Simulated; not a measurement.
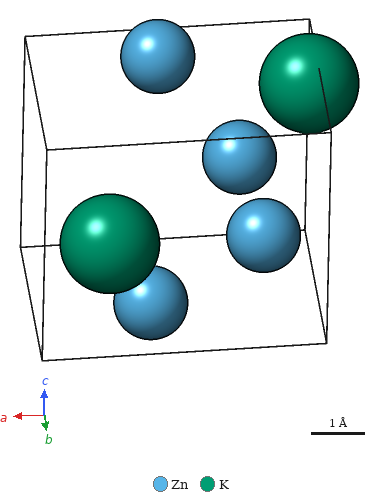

Starting frame of a dynamics run of an amorphous cell of composition KZn₂ (6 atoms in the cell). A spheres-only model of the simulation cell, seen from a free direction.

All numbers below come from an electronic-structure code, DFT, PAW plane waves, PBE.

The input:
```yaml
crystal:
  lattice:
    - [5.464388, 0.574769, 0.32851]
    - [0.008135, 5.385115, 0.107409]
    - [-0.209323, 1.039951, 4.89469]
  atoms:
    - { symbol: Zn, position: [0.244357, 0.099108, 0.41857] }
    - { symbol: Zn, position: [0.591664, 0.640678, 0.048779] }
    - { symbol: Zn, position: [0.541669, 0.120991, 0.932648] }
    - { symbol: Zn, position: [0.194511, 0.579538, 0.302042] }
    - { symbol: K, position: [0.024459, 0.327034, 0.873402] }
    - { symbol: K, position: [0.761568, 0.892837, 0.477842] }
kpoints:
  mp_grid: { grid: [3, 3, 3] }
magnetization:
  spin_polarized: false
scf:
  occupations: { method: fermi_dirac, width: 0.05 }
hamiltonian:
  pseudopotentials: { kind: paw }
  xc: pbe
basis:
  ecutwfc: 420
md:
  timestep: 1.0
  n_steps: 60
  ensemble: nve
  temperature: 300.0
  initial_velocities: maxwell_boltzmann
  seed: 288107
```

Run as
```bash
dft run input.yaml --threads 2 --pin off --max-ram 2560MiB --backend cpu --events-out ev --progress --plain --runs-dir out
```

### What does the trajectory do?

The mean temperature in the second half is 481 K (standard deviation 72 K). The starting point lies high in potential energy, and that energy turns into motion. The potential energy still changes at the end, so equilibrium isn't shown. The potential energy in the second half lies on average 19.5 meV per atom below the first frame. Root-mean-square distances from the starting positions over the second half, with the common drift of all atoms taken out: Zn 0.16 Å, K 0.10 Å. The run lasts only 60 fs, too short to tell vibration from diffusion. The total energy stays between −0.0055 and 0.00083 meV per atom of its start. A straight-line fit has a slope that amounts to −0.0067 meV per atom over 60 fs (under 0.1 % of the mean kinetic energy), and the ripple about it is under 0.1 % of the kinetic energy's fluctuation. With a drift under 2 % and a ripple under 7 %, the integration is accurate.

Along the run (each row but the first and the last is the mean over the interval that it begins):

```json
{"time (fs)": "0.0", "potential energy (meV/atom)": "0.0", "T (K)": "300"}
{"time (fs)": "7.0", "potential energy (meV/atom)": "2.4", "T (K)": "277"}
{"time (fs)": "14.0", "potential energy (meV/atom)": "1.5", "T (K)": "287"}
{"time (fs)": "21.0", "potential energy (meV/atom)": "-1.8", "T (K)": "317"}
{"time (fs)": "28.0", "potential energy (meV/atom)": "-7.0", "T (K)": "365"}
{"time (fs)": "35.0", "potential energy (meV/atom)": "-13.4", "T (K)": "424"}
{"time (fs)": "42.0", "potential energy (meV/atom)": "-20.1", "T (K)": "486"}
{"time (fs)": "49.0", "potential energy (meV/atom)": "-26.1", "T (K)": "542"}
{"time (fs)": "56.0", "potential energy (meV/atom)": "-28.9", "T (K)": "569"}
```

The paths of the atoms, magnified 3 times:

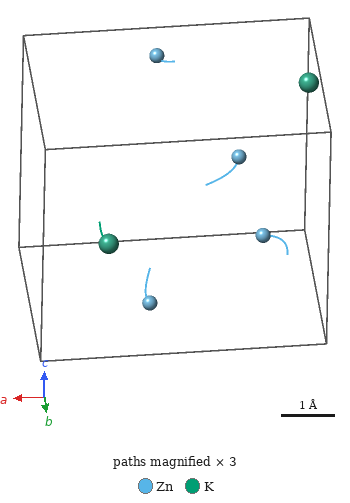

Limits of the set-up: the k-point mesh may be coarse for a cell with partly filled bands; the periodic images lie only 5.0 Å apart, so the values are limited by the cell's size.

The run behind this (6 atoms in its input) took 4 min (wall time) on 2 threads of Arm Neoverse N1, with a peak memory of 0.47 GiB. The host was shared, and the program was a development build.
